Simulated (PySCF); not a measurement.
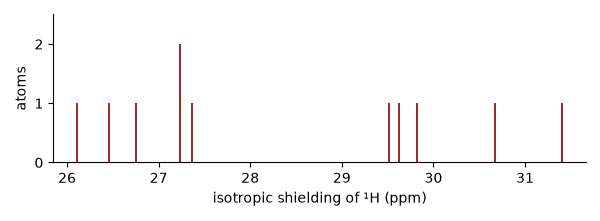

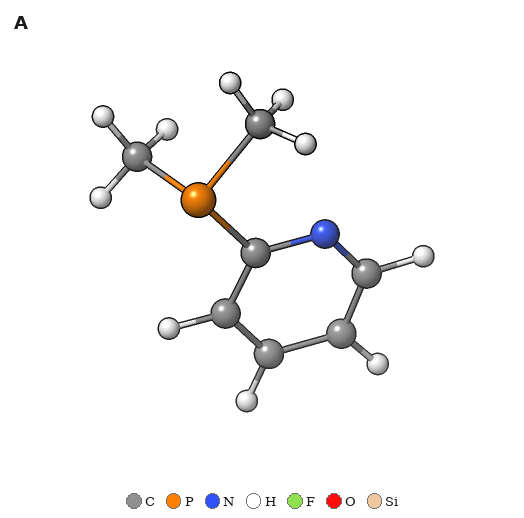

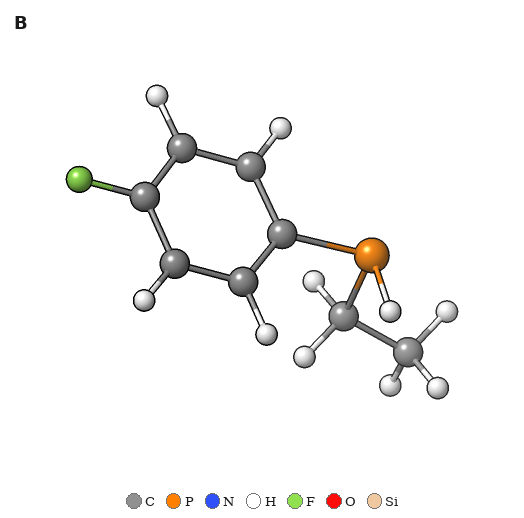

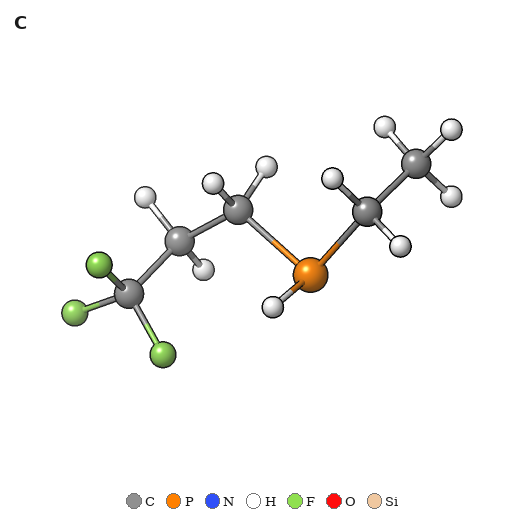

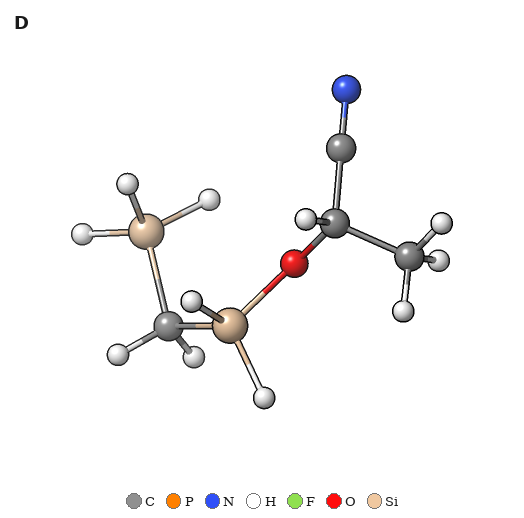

The sticks are computed shieldings of one of the molecules, for one fixed geometry (PBE0-D3(BJ)/def2-SVP) with near-equal lines merged to their mean. Low shielding means a high chemical shift. Method: GIAO PBE0/pcSseg-1 NMR shielding, non-relativistic, IEF-PCM chloroform (PySCF 2.14.0).

**Which molecule gives this pattern?**

D, `C[C@@H](C#N)O[SiH2]C[SiH3]`. Its 11 H atoms give lines at 26.11, 26.46, 26.75, 27.23 (2 atoms), 27.36, 29.52, 29.62, 29.82, 30.67, 31.40 ppm.

Timing: 4 timed runs behind this (PBE0/pcSseg-1 NMR shielding; inputs of 19 to 20 atoms) took 27 to 68 s of wall time each, on one thread of various Intel Xeon processors. The hosts were shared with other jobs.
